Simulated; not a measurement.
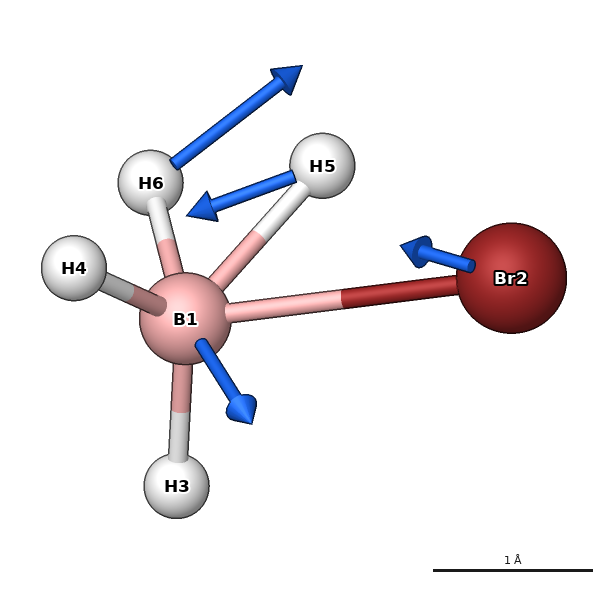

Arrows show the forces on the atoms, 0.8 Å of arrow for 1 eV/Å; forces under a tenth of the largest aren't drawn. Level of theory: PBE0-D4/def2-SVP.

On which atom is the force largest, and how large is it?

Answer. On H6: 1.32 eV/Å.

Which bond do the forces act along most?

Answer. B1–H6, now 1.256 Å: the forces push its atoms apart, so a first step downhill lengthens it.

List the force components in the frame of the picture (x right, y up, z towards the viewer), in eV/Å.

```tsv
atom	Fx	Fy	Fz
B1	0.40	−0.64	0.77
Br2	−0.57	0.17	−0.40
H3	0.00	0.00	0.00
H4	0.00	0.00	0.00
H5	−0.86	−0.32	−0.08
H6	1.02	0.79	−0.29
```

Time and hardware: the PBE0-D4/def2-SVP run behind this (6 atoms in its input) needed 20 s of wall time on 2 threads of Arm Neoverse V2. The host was shared, so the time is rough. The program was a development build.
